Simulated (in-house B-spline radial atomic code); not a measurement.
Ac⁵⁺ (Z = 89, 84 electrons); electrons: [Xe] 4f14 5d10 6s2 6p4 (high spin). The calculation used an in-house B-spline radial code at this level: scalar-relativistic (spin-free one-electron X2C) LDA (Slater, VWN5), spin-polarised, spherical fractional occupations, Fermi nucleus, basis-set limit. Radial functions and radii carry no picture-change correction.

```
Z = 89
electrons = 84.0
configuration = [Xe] 4f14 5d10 6s2 6p4
hamiltonian = x2c
method = lda,vwn
spin_polarised = True
nucleus = fermi
rms_radius = 5.669742287528599
mass_number = 227
atomic_mass = 227.027750594
speed_of_light = 137.035999084
```

Launched within a batch that task.json describes:
```bash
python run_scf.py task.json out
```

Wanted: the radial probability densities P² of 6s up and 6p up.

6s up: outer maximum at 1.45 bohr, ⟨r⟩ = 1.55 bohr, 5 nodes, eigenvalue −87.4 eV; 6p up: outer maximum at 1.68 bohr, ⟨r⟩ = 1.82 bohr, 4 nodes, eigenvalue −65.4 eV.

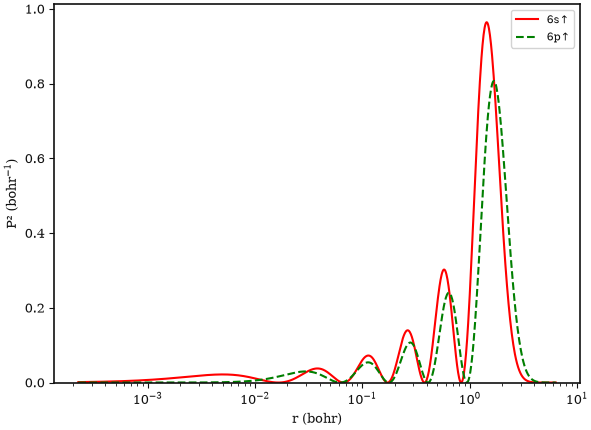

The calculation behind this took 0.49 s of wall time on one thread (processor not recorded).
